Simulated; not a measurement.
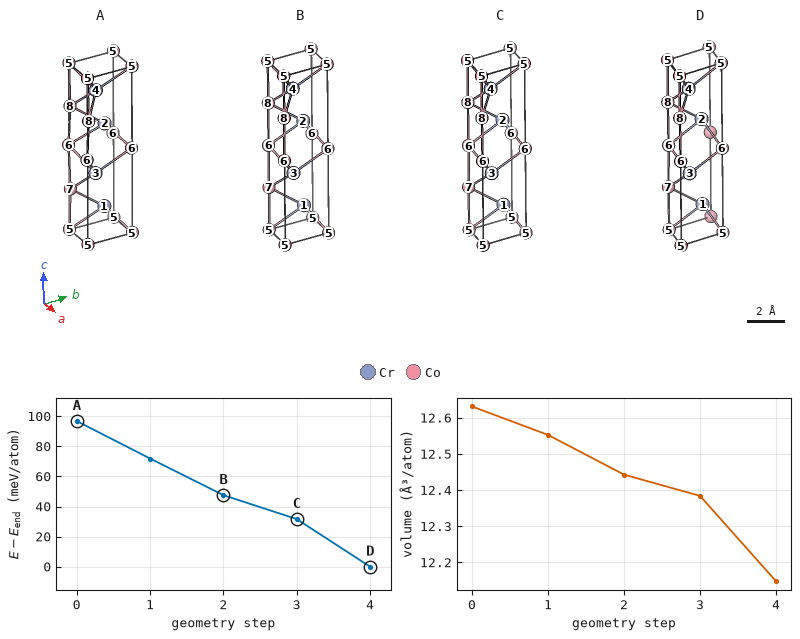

Frames of a relaxation of a crystal of CrCo (a generated structure, set up in P1) (coarse preliminary run), marked on the history of the run. Style: ball-and-stick. Shown: the cell of the calculation, slightly off an axis.

All numbers below come from DFT PBE, scalar-relativistic, plane waves, PAW. Settings: plane-wave cutoff 420 eV; k-point mesh 6 × 6 × 4; occupations gaussian; smearing width 0.2 eV; no spin polarisation; cell and atoms relaxed; force threshold 0.025 eV/Å; at most 60 steps.

**What happens along the run?**

The run was cut off at its time limit before the relaxation converged, so the last structure is only a point on the way. The largest move relative to the cell is that of Cr4, 0.27 Å along [1 −1 0]. Largest moves by element: Cr 0.27 Å, Co 0.18 Å. Cell: a 3.552 → 3.690 Å (+3.9 %), b 3.497 → 3.686 Å (+5.4 %), c 9.348 → 9.555 Å (+2.2 %), α 89.0° → 90.2°, β 90.6° → 89.8°, γ 119.5° → 131.6°. Volume −3.8 %. Some distances before and after: Co6–Co8 2.169 → 2.446 Å, Cr1–Co7 2.509 → 2.302 Å, Cr2–Co8 2.238 → 2.415 Å, Cr1–Co5 2.226 → 2.360 Å. Bond angles that change, for instance: Co8–Cr2–Co8 101.1° → 78.3°, Co6–Cr2–Co6 100.5° → 79.1°, Co6–Cr2–Co8 129.7° → 109.0°. The space group stays P1 (No. 1). After 4 geometry steps the energy has fallen by 96.8 meV per atom. Largest force component: 2.2 eV/Å at the start, 0.58 eV/Å at the end. The pressure goes from 0.15 to 0.00 GPa. From step 0 to 2: Co8 moves most (0.13 Å), volume −1.5 %, energy −49.3 meV per atom. From step 2 to 3: Cr4 moves most (0.09 Å), volume −0.5 %, energy −15.9 meV per atom. From step 3 to 4: Cr1 moves most (0.08 Å), volume −1.9 %, energy −31.6 meV per atom.

Limits of the set-up: an element that often carries a moment was run without spin polarisation.

Run time: the PBE cell relaxation behind this (8 atoms in its input) was stopped at its time limit after 8.3 min of wall time on one thread of Intel Xeon Platinum 8259CL (Skylake/Cascade Lake), with a peak memory of 0.68 GiB. The command was `dft run input.yaml --threads 1 --pin off --max-ram 2560MiB --backend cpu --events-out ev --progress --plain --runs-dir out`. The host was shared with other jobs. The program was a development build.
